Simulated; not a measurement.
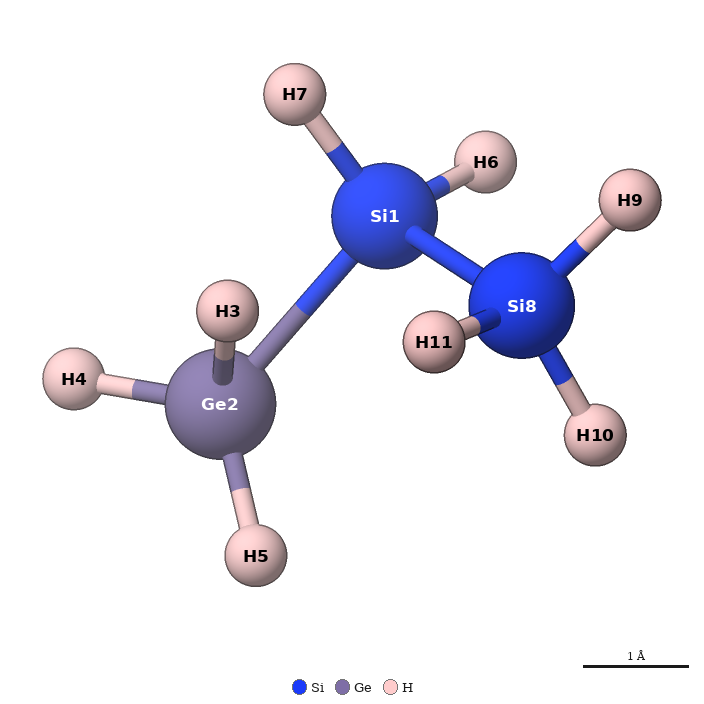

Figure made from data computed with an electronic-structure code.

Orthographic view with a scale bar. Geometry: start.

Give an XYZ file in the frame of the picture: x to the right, y up, z towards the viewer, origin at the mean of the atomic positions.

```xyz
11
GeH8Si2
Si   0.09   0.89  -0.61
Ge  -1.47  -0.90  -1.14
H   -1.40  -0.01   0.39
H   -2.87  -0.66  -1.72
H   -1.13  -2.34  -0.76
H    1.05   1.40  -1.65
H   -0.76   2.05  -0.22
Si   1.40   0.04   1.15
H    2.43   1.04   1.55
H    2.10  -1.20   0.67
H    0.56  -0.31   2.34
```

Cost: the PBE0-D4/def2-SVP run behind this (11 atoms in its input) needed 74 s on 4 threads of Arm Neoverse V1. The host was shared, so the time is rough. The program was a development build.
